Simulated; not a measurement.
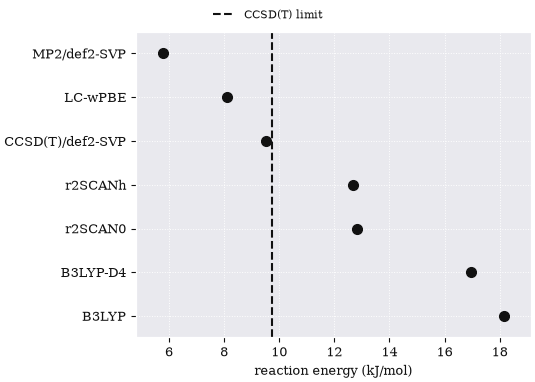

Electronic reaction energy of CH₇BN₂ (CB(N)N) + SiBrCl (Cl[Si]Br) [singlet] → CH₅BBrN (CB(N)Br) + SiNH₂Cl (N[Si]Cl) [singlet] (SMILES in brackets) at several levels (functionals in def2-TZVPP unless a basis is named), isolated molecules at PBE0-D4 triple-zeta geometries, minima by their frequencies, no zero-point or thermal terms. The line is frozen-core CCSD(T) at the basis limit (MP2 extrapolated from triple and quadruple zeta, plus CCSD(T) less MP2 in a smaller set). No dispersion term is added to LC-wPBE, r2SCANh, r2SCAN0 and B3LYP. The distance of MP2/def2-SVP and CCSD(T)/def2-SVP to the limit includes basis error.

> What do zero-point energy and temperature add?

Zero-point change −0.3 kJ/mol; at 298.15 K and 1 bar the CCSD(T) limit plus thermal terms gives an enthalpy of reaction of 8.2 and a free energy of 12.1 kJ/mol (harmonic PBE0-D4 modes, ideal gas).

> What range do the values span, the line included?

From 5.8 kJ/mol (MP2/def2-SVP) to 18.1 kJ/mol (B3LYP).

Known limits of this run: no scalar relativity up to krypton; outer-core shells are correlated without core-valence functions, which makes the correlated values less sure.
